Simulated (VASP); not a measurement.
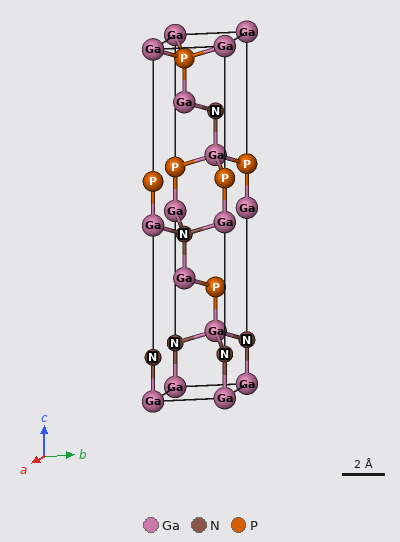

**Figure 1.** The input geometry (ball-and-stick view of the cell 3 times as large as that of the calculation, set on its symmetry axes, seen slightly off an axis).

# Geometry relaxation of Ga$_{2}$PN (part 1 of 4)

The run: geometry relaxation of Ga$_{2}$PN (4 atoms in the cell). Method and program: Kohn-Sham DFT of a periodic cell, PBEsol, VASP PAW PBE potentials, recommended, no spin polarisation (VASP 6.6.1).

OSZICAR
```
N       E                     dE             d eps       ncg     rms          rms(c)
DAV:   1     0.149209397555E+03    0.14921E+03   -0.11699E+04  3054   0.138E+03
DAV:   2    -0.896081422230E+01   -0.15817E+03   -0.15429E+03  3154   0.293E+02
DAV:   3    -0.215568663338E+02   -0.12596E+02   -0.12357E+02  3460   0.799E+01
DAV:   4    -0.218305563041E+02   -0.27369E+00   -0.27339E+00  3838   0.117E+01
DAV:   5    -0.218349964400E+02   -0.44401E-02   -0.44388E-02  3510   0.122E+00    0.101E+01
DAV:   6    -0.207478786341E+02    0.10871E+01   -0.30195E+00  4458   0.303E+01    0.642E+00
DAV:   7    -0.206033841843E+02    0.14449E+00   -0.59153E-01  3576   0.642E+00    0.278E+00
DAV:   8    -0.205811414273E+02    0.22243E-01   -0.13663E-01  3226   0.288E+00    0.101E+00
DAV:   9    -0.205796857043E+02    0.14557E-02   -0.12392E-02  3892   0.133E+00    0.454E-01
DAV:  10    -0.205796505283E+02    0.35176E-04   -0.53321E-03  3338   0.703E-01    0.103E-01
DAV:  11    -0.205796635040E+02   -0.12976E-04   -0.73590E-04  3460   0.458E-01    0.401E-02
DAV:  12    -0.205796719562E+02   -0.84522E-05   -0.97950E-05  3488   0.770E-02    0.166E-02
DAV:  13    -0.205796751078E+02   -0.31515E-05   -0.13411E-05  4010   0.667E-02    0.706E-03
DAV:  14    -0.205796761665E+02   -0.10587E-05   -0.35317E-06  3168   0.178E-02    0.455E-03
DAV:  15    -0.205796761637E+02    0.27603E-08   -0.23166E-07  1988   0.405E-03
   1 F= -.20579676E+02 E0= -.20579651E+02  d E =-.205797E+02
       N       E                     dE             d eps       ncg     rms          rms(c)
DAV:   1    -0.358670313046E+03   -0.33809E+03   -0.25464E+03  3288   0.650E+02    0.196E+02
DAV:   2    -0.501998539270E+02    0.30847E+03   -0.20201E+03  3076   0.132E+03    0.506E+01
DAV:   3     0.370733758998E+01    0.53907E+02   -0.37833E+02  3672   0.266E+02    0.318E+01
DAV:   4     0.190229677953E+02    0.15316E+02   -0.10027E+02  4936   0.272E+02    0.232E+01
DAV:   5     0.178860616196E+02   -0.11369E+01   -0.15906E+01  3098   0.378E+01    0.331E+01
DAV:   6     0.210092874202E+02    0.31232E+01   -0.42618E+00  3650   0.119E+02    0.373E+01
DAV:   7     0.216099757352E+02    0.60069E+00   -0.47218E+00  4562   0.796E+01    0.454E+01
DAV:   8     0.212151894170E+02   -0.39479E+00   -0.14683E+00  4140   0.344E+01    0.463E+01
DAV:   9     0.209562594071E+02   -0.25893E+00   -0.24947E-01  4120   0.557E+00    0.525E+01
DAV:  10     0.207593168741E+02   -0.19694E+00   -0.49960E-02  4714   0.287E+00    0.584E+01
DAV:  11     0.206661445274E+02   -0.93172E-01   -0.13791E-02  4718   0.155E+00    0.609E+01
DAV:  12     0.207811419244E+02    0.11500E+00   -0.93943E-03  4812   0.235E+00    0.585E+01
DAV:  13     0.213687193152E+02    0.58758E+00   -0.31588E-01  4574   0.846E+00    0.416E+01
DAV:  14     0.216983842815E+02    0.32966E+00   -0.33001E-01  5488   0.103E+01    0.271E+01
DAV:  15     0.218203539158E+02    0.12197E+00   -0.14521E-01  4756   0.410E+00    0.161E+01
DAV:  16     0.219005301761E+02    0.80176E-01   -0.14680E-01  5180   0.681E+00    0.436E+00
DAV:  17     0.219005555901E+02    0.25414E-04   -0.33317E-02  3046   0.175E+00    0.170E+00
DAV:  18     0.219017156760E+02    0.11601E-02   -0.55654E-03  5098   0.125E+00    0.130E-01
DAV:  19     0.219016497277E+02   -0.65948E-04   -0.79334E-04  3120   0.386E-01    0.228E-01
DAV:  20     0.219016689665E+02    0.19239E-04   -0.90579E-05  3758   0.319E-01    0.360E-02
DAV:  21     0.219016736087E+02    0.46422E-05   -0.44025E-05  4074   0.125E-01    0.154E-02
DAV:  22     0.219016735631E+02   -0.45606E-07   -0.42840E-06  3174   0.330E-02
   2 F= 0.21901674E+02 E0= 0.21901749E+02  d E =0.424813E+02
       N       E                     dE             d eps       ncg     rms          rms(c)
DAV:   1    -0.141057270277E+03   -0.16296E+03   -0.58406E+03  2902   0.201E+03    0.642E+01
DAV:   2    -0.725951169624E+02    0.68462E+02   -0.58283E+02  3268   0.197E+02    0.369E+01
DAV:   3    -0.275841089687E+02    0.45011E+02   -0.61832E+01  3888   0.854E+01    0.101E+01
DAV:   4    -0.229211043773E+02    0.46630E+01   -0.88061E+00  4102   0.342E+01    0.432E+00
DAV:   5    -0.223653551884E+02    0.55575E+00   -0.20806E+00  3710   0.168E+01    0.224E+00
DAV:   6    -0.223020850579E+02    0.63270E-01   -0.14847E-01  3982   0.345E+00    0.599E-01
DAV:   7    -0.222950176528E+02    0.70674E-02   -0.29029E-02  3440   0.196E+00    0.342E-01
DAV:   8    -0.222949328757E+02    0.84777E-04   -0.34967E-03  4250   0.700E-01    0.111E-01
DAV:   9    -0.222947285484E+02    0.20433E-03   -0.50358E-04  3762   0.206E-01    0.695E-02
DAV:  10    -0.222947300308E+02   -0.14824E-05   -0.79487E-05  3700   0.871E-02    0.151E-02
DAV:  11    -0.222947300621E+02   -0.31211E-07   -0.20600E-05  4594   0.561E-02    0.834E-03
DAV:  12    -0.222947302927E+02   -0.23066E-06   -0.31559E-06  3078   0.197E-02
   3 F= -.22294730E+02 E0= -.22294730E+02  d E =-.171505E+01
       N       E                     dE             d eps       ncg     rms          rms(c)
DAV:   1    -0.225050500339E+02   -0.21032E+00   -0.22037E+00  3406   0.295E+01    0.234E+00
DAV:   2    -0.223962593608E+02    0.10879E+00   -0.30466E-01  3602   0.129E+01    0.107E+00
DAV:   3    -0.223657807023E+02    0.30479E-01   -0.50459E-02  3764   0.492E+00    0.272E-01
DAV:   4    -0.223635684088E+02    0.22123E-02   -0.18866E-02  3292   0.141E+00    0.179E-01
DAV:   5    -0.223635699984E+02   -0.15896E-05   -0.11032E-03  4234   0.365E-01    0.745E-02
DAV:   6    -0.223634623762E+02    0.10762E-03   -0.10767E-04  3506   0.162E-01    0.451E-02
DAV:   7    -0.223634458149E+02    0.16561E-04   -0.16694E-05  4154   0.824E-02    0.631E-03
DAV:   8    -0.223634459853E+02   -0.17043E-06   -0.69184E-06  3370   0.359E-02
   4 F= -.22363446E+02 E0= -.22363446E+02  d E =-.178377E+01
       N       E                     dE             d eps       ncg     rms          rms(c)
DAV:   1    -0.224383301354E+02   -0.74884E-01   -0.98683E-01  3394   0.202E+01    0.156E+00
DAV:   2    -0.223895305768E+02    0.48800E-01   -0.13591E-01  3630   0.871E+00    0.717E-01
DAV:   3    -0.223758085652E+02    0.13722E-01   -0.22496E-02  3704   0.338E+00    0.179E-01
DAV:   4    -0.223748281653E+02    0.98040E-03   -0.84329E-03  3310   0.959E-01    0.131E-01
DAV:   5    -0.223748348768E+02   -0.67115E-05   -0.49380E-04  4234   0.247E-01    0.610E-02
DAV:   6    -0.223747799491E+02    0.54928E-04   -0.51747E-05  3552   0.118E-01    0.355E-02
DAV:   7    -0.223747709061E+02    0.90430E-05   -0.79071E-06  3736   0.618E-02    0.551E-03
DAV:   8    -0.223747710094E+02   -0.10328E-06   -0.38633E-06  2926   0.268E-02
   5 F= -.22374771E+02 E0= -.22374771E+02  d E =-.179509E+01
       N       E                     dE             d eps       ncg     rms          rms(c)
DAV:   1    -0.174469605883E+02    0.49278E+01   -0.12768E+03  3106   0.474E+02    0.779E+00
DAV:   2    -0.236607323798E+02   -0.62138E+01   -0.66772E+01  3358   0.656E+01    0.436E+00
DAV:   3    -0.233309916480E+02    0.32974E+00   -0.12672E+00  3568   0.251E+01    0.341E+00
DAV:   4    -0.232175142810E+02    0.11348E+00   -0.36723E-01  5086   0.149E+01    0.200E+00
DAV:   5    -0.231910840818E+02    0.26430E-01   -0.13427E-01  3722   0.643E+00    0.328E-01
DAV:   6    -0.231921333977E+02   -0.10493E-02   -0.29192E-02  3990   0.275E+00    0.383E-01
DAV:   7    -0.231926574254E+02   -0.52403E-03   -0.46626E-03  4608   0.104E+00    0.270E-01
DAV:   8    -0.231925064424E+02    0.15098E-03   -0.98147E-04  3718   0.491E-01    0.554E-02
DAV:   9    -0.231924184460E+02    0.87996E-04   -0.48897E-04  4214   0.650E-01    0.818E-02
DAV:  10    -0.231924218107E+02   -0.33647E-05   -0.11378E-04  4130   0.200E-01    0.210E-02
DAV:  11    -0.231924179315E+02    0.38792E-05   -0.29081E-05  3930   0.889E-02    0.462E-03
DAV:  12    -0.231924175575E+02    0.37407E-06   -0.24176E-06  2502   0.235E-02
   6 F= -.23192418E+02 E0= -.23192239E+02  d E =-.817647E+00
       N       E                     dE             d eps       ncg     rms          rms(c)
DAV:   1    -0.231597492807E+02    0.32669E-01   -0.76985E+01  3332   0.858E+01    0.242E+00
DAV:   2    -0.234713007321E+02   -0.31155E+00   -0.43766E+00  3310   0.255E+01    0.102E+00
DAV:   3    -0.234779267373E+02   -0.66260E-02   -0.33409E-01  3990   0.510E+00    0.620E-01
DAV:   4    -0.234726636942E+02    0.52630E-02   -0.74906E-03  4156   0.139E+00    0.316E-01
DAV:   5    -0.234706117521E+02    0.20519E-02   -0.19781E-03  4974   0.699E-01    0.103E-01
DAV:   6    -0.234705727898E+02    0.38962E-04   -0.54062E-04  4302   0.357E-01    0.540E-02
DAV:   7    -0.234705787618E+02   -0.59720E-05   -0.11013E-04  3722   0.106E-01    0.486E-02
DAV:   8    -0.234705784107E+02    0.35105E-06   -0.94856E-06  3458   0.327E-02
   7 F= -.23470578E+02 E0= -.23470519E+02  d E =-.109581E+01
       N       E                     dE             d eps       ncg     rms          rms(c)
DAV:   1    -0.262878186950E+02   -0.28172E+01   -0.13126E+02  3604   0.205E+02    0.120E+01
DAV:   2    -0.241227436382E+02    0.21651E+01   -0.15776E+01  3440   0.539E+01    0.573E+00
DAV:   3    -0.232627252575E+02    0.86002E+00   -0.21782E+00  4868   0.226E+01    0.127E+00
DAV:   4    -0.232139552156E+02    0.48770E-01   -0.34976E-01  3316   0.475E+00    0.844E-01
DAV:   5    -0.231917371559E+02    0.22218E-01   -0.28512E-02  4454   0.137E+00    0.475E-01
DAV:   6    -0.231869960775E+02    0.47411E-02   -0.39317E-03  3618   0.883E-01    0.217E-01
DAV:   7    -0.231866595220E+02    0.33656E-03   -0.82608E-04  3908   0.342E-01    0.424E-02
DAV:   8    -0.231865955227E+02    0.63999E-04   -0.29028E-04  3910   0.243E-01    0.208E-02
DAV:   9    -0.231865932849E+02    0.22378E-05   -0.39496E-05  3736   0.904E-02    0.131E-02
DAV:  10    -0.231865934979E+02   -0.21309E-06   -0.61021E-06  3432   0.201E-02
   8 F= -.23186593E+02 E0= -.23186547E+02  d E =0.283985E+00
       N       E                     dE             d eps       ncg     rms          rms(c)
DAV:   1    -0.249327348270E+02   -0.17461E+01   -0.35149E+01  3622   0.851E+01    0.852E+00
DAV:   2    -0.239726537591E+02    0.96008E+00   -0.56350E+00  3610   0.481E+01    0.342E+00
DAV:   3    -0.237225619009E+02    0.25009E+00   -0.73718E-01  4444   0.146E+01    0.133E+00
DAV:   4    -0.236736600357E+02    0.48902E-01   -0.11714E-01  3764   0.450E+00    0.251E-01
DAV:   5    -0.236717297846E+02    0.19303E-02   -0.18173E-02  3292   0.181E+00    0.103E-01
DAV:   6    -0.236715619798E+02    0.16780E-03   -0.12144E-03  3672   0.607E-01    0.570E-02
DAV:   7    -0.236715304848E+02    0.31495E-04   -0.27313E-04  3838   0.336E-01    0.192E-02
DAV:   8    -0.236715333567E+02   -0.28719E-05   -0.54015E-05  3952   0.988E-02    0.113E-02
DAV:   9    -0.236715339460E+02   -0.58925E-06   -0.65477E-06  3246   0.262E-02
   9 F= -.23671534E+02 E0= -.23671534E+02  d E =-.200956E+00
       N       E                     dE             d eps       ncg     rms          rms(c)
DAV:   1    -0.236725061732E+02   -0.97282E-03   -0.20887E-02  3646   0.235E+00    0.188E-01
DAV:   2    -0.236720008317E+02    0.50534E-03   -0.30730E-03  3558   0.102E+00    0.828E-02
DAV:   3    -0.236718400252E+02    0.16081E-03   -0.40538E-04  5048   0.347E-01    0.265E-02
DAV:   4    -0.236718197616E+02    0.20264E-04   -0.59841E-05  3502   0.744E-02    0.108E-02
DAV:   5    -0.236718185219E+02    0.12397E-05   -0.45301E-06  3312   0.198E-02    0.692E-03
DAV:   6    -0.236718179214E+02    0.60055E-06   -0.37677E-07  1688   0.200E-02
  10 F= -.23671818E+02 E0= -.23671818E+02  d E =-.201240E+00
       N       E                     dE             d eps       ncg     rms          rms(c)
DAV:   1    -0.238310900567E+02   -0.15927E+00   -0.87317E+00  2992   0.275E+01    0.220E+00
DAV:   2    -0.237788837499E+02    0.52206E-01   -0.62417E-01  3640   0.117E+01    0.113E+00
DAV:   3    -0.237511624869E+02    0.27721E-01   -0.65023E-02  4228   0.318E+00    0.449E-01
DAV:   4    -0.237480339743E+02    0.31285E-02   -0.15491E-02  3526   0.145E+00    0.889E-02
DAV:   5    -0.237480209832E+02    0.12991E-04   -0.15880E-03  3300   0.573E-01    0.513E-02
DAV:   6    -0.237480069881E+02    0.13995E-04   -0.20436E-04  3640   0.243E-01    0.202E-02
DAV:   7    -0.237480084250E+02   -0.14369E-05   -0.32816E-05  3458   0.868E-02    0.126E-02
DAV:   8    -0.237480087185E+02   -0.29349E-06   -0.54210E-06  3262   0.436E-02
  11 F= -.23748009E+02 E0= -.23747958E+02  d E =-.761908E-01
       N       E                     dE             d eps       ncg     rms          rms(c)
DAV:   1    -0.237495242555E+02   -0.15158E-02   -0.86807E-02  3022   0.283E+00    0.216E-01
DAV:   2    -0.237490055845E+02    0.51867E-03   -0.64028E-03  3628   0.120E+00    0.112E-01
DAV:   3    -0.237487242937E+02    0.28129E-03   -0.71737E-04  4434   0.320E-01    0.387E-02
DAV:   4    -0.237486997964E+02    0.24497E-04   -0.14097E-04  3478   0.114E-01    0.125E-02
DAV:   5    -0.237486993090E+02    0.48733E-06   -0.11460E-05  3290   0.357E-02    0.676E-03
DAV:   6    -0.237486990283E+02    0.28071E-06   -0.13509E-06  2080   0.185E-02
  12 F= -.23748699E+02 E0= -.23748642E+02  d E =-.768811E-01
       N       E                     dE             d eps       ncg     rms          rms(c)
DAV:   1    -0.237487303787E+02   -0.31070E-04   -0.42311E-03  3010   0.630E-01    0.474E-02
DAV:   2    -0.237487060441E+02    0.24335E-04   -0.31711E-04  3622   0.272E-01    0.249E-02
DAV:   3    -0.237486923542E+02    0.13690E-04   -0.35533E-05  4396   0.709E-02    0.847E-03
DAV:   4    -0.237486911920E+02    0.11622E-05   -0.66561E-06  3388   0.242E-02    0.270E-03
DAV:   5    -0.237486911579E+02    0.34140E-07   -0.46460E-07  1730   0.714E-03
  13 F= -.23748691E+02 E0= -.23748640E+02  d E =-.768732E-01
       N       E                     dE             d eps       ncg     rms          rms(c)
DAV:   1    -0.237576135739E+02   -0.89224E-02   -0.70872E-01  3316   0.888E+00    0.657E-01
DAV:   2    -0.237535972253E+02    0.40163E-02   -0.55396E-02  3680   0.364E+00    0.309E-01
DAV:   3    -0.237516217923E+02    0.19754E-02   -0.54718E-03  4252   0.929E-01    0.132E-01
DAV:   4    -0.237513099632E+02    0.31183E-03   -0.95632E-04  3570   0.326E-01    0.323E-02
DAV:   5    -0.237512954501E+02    0.14513E-04   -0.87398E-05  3496   0.128E-01    0.158E-02
DAV:   6    -0.237512942248E+02    0.12253E-05   -0.11344E-05  3862   0.524E-02    0.685E-03
DAV:   7    -0.237512942139E+02    0.10888E-07   -0.14142E-06  2140   0.245E-02
  14 F= -.23751294E+02 E0= -.23751201E+02  d E =-.260306E-02
       N       E                     dE             d eps       ncg     rms          rms(c)
DAV:   1    -0.237516226409E+02   -0.32842E-03   -0.23058E-02  3390   0.163E+00    0.118E-01
DAV:   2    -0.237514897078E+02    0.13293E-03   -0.17837E-03  3744   0.649E-01    0.555E-02
DAV:   3    -0.237514257160E+02    0.63992E-04   -0.17219E-04  4394   0.165E-01    0.238E-02
DAV:   4    -0.237514154195E+02    0.10296E-04   -0.27314E-05  3606   0.593E-02    0.583E-03
DAV:   5    -0.237514148728E+02    0.54667E-06   -0.31502E-06  3096   0.229E-02
  15 F= -.23751415E+02 E0= -.23751324E+02  d E =-.272371E-02
       N       E                     dE             d eps       ncg     rms          rms(c)
DAV:   1    -0.237588252709E+02   -0.74099E-02   -0.30063E-01  3580   0.714E+00    0.597E-01
DAV:   2    -0.237537179601E+02    0.51073E-02   -0.28796E-02  3552   0.298E+00    0.272E-01
DAV:   3    -0.237519432581E+02    0.17747E-02   -0.39644E-03  4216   0.994E-01    0.974E-02
DAV:   4    -0.237517344973E+02    0.20876E-03   -0.85916E-04  4012   0.277E-01    0.295E-02
DAV:   5    -0.237517237736E+02    0.10724E-04   -0.71245E-05  3424   0.816E-02    0.146E-02
DAV:   6    -0.237517210018E+02    0.27717E-05   -0.12727E-05  4022   0.330E-02    0.666E-03
DAV:   7    -0.237517206202E+02    0.38167E-06   -0.18528E-06  2228   0.191E-02
  16 F= -.23751721E+02 E0= -.23751638E+02  d E =-.305747E-03
       N       E                     dE             d eps       ncg     rms          rms(c)
DAV:   1    -0.237533995037E+02   -0.16785E-02   -0.52876E-02  3604   0.296E+00    0.253E-01
DAV:   2    -0.237524954131E+02    0.90409E-03   -0.50881E-03  3560   0.127E+00    0.115E-01
DAV:   3    -0.237521872980E+02    0.30812E-03   -0.65619E-04  4278   0.388E-01    0.417E-02
DAV:   4    -0.237521471861E+02    0.40112E-04   -0.13396E-04  4012   0.120E-01    0.111E-02
DAV:   5    -0.237521457259E+02    0.14602E-05   -0.11968E-05  3594   0.381E-02    0.511E-03
DAV:   6    -0.237521453903E+02    0.33566E-06   -0.11403E-06  1880   0.112E-02
  17 F= -.23752145E+02 E0= -.23752051E+02  d E =-.730517E-03
       N       E                     dE             d eps       ncg     rms          rms(c)
DAV:   1    -0.237524602005E+02   -0.31447E-03   -0.17384E-02  3506   0.102E+00    0.832E-02
DAV:   2    -0.237523728785E+02    0.87322E-04   -0.66696E-04  3996   0.370E-01    0.465E-02
DAV:   3    -0.237523200355E+02    0.52843E-04   -0.91472E-05  3690   0.120E-01    0.112E-02
DAV:   4    -0.237523197098E+02    0.32575E-06   -0.23961E-05  3454   0.434E-02    0.554E-03
DAV:   5    -0.237523196635E+02    0.46306E-07   -0.15073E-06  2240   0.154E-02
  18 F= -.23752320E+02 E0= -.23752226E+02  d E =-.174273E-03
       N       E                     dE             d eps       ncg     rms          rms(c)
DAV:   1    -0.237523522942E+02   -0.32584E-04   -0.19683E-03  3518   0.344E-01    0.283E-02
DAV:   2    -0.237523419287E+02    0.10365E-04   -0.75486E-05  3896   0.123E-01    0.158E-02
DAV:   3    -0.237523359137E+02    0.60150E-05   -0.11012E-05  3738   0.404E-02    0.385E-03
DAV:   4    -0.237523358945E+02    0.19210E-07   -0.27641E-06  2844   0.143E-02
  19 F= -.23752336E+02 E0= -.23752243E+02  d E =-.190504E-03
       N       E                     dE             d eps       ncg     rms          rms(c)
```

The PBEsol cell relaxation behind this (4 atoms in its input) needed 2.7 min of wall time on one MPI rank of AMD EPYC 9R45 (Zen 5). Command: `mpirun -np 1 vasp_std > vasp.out`. The host was shared with other jobs, which can slow a run.
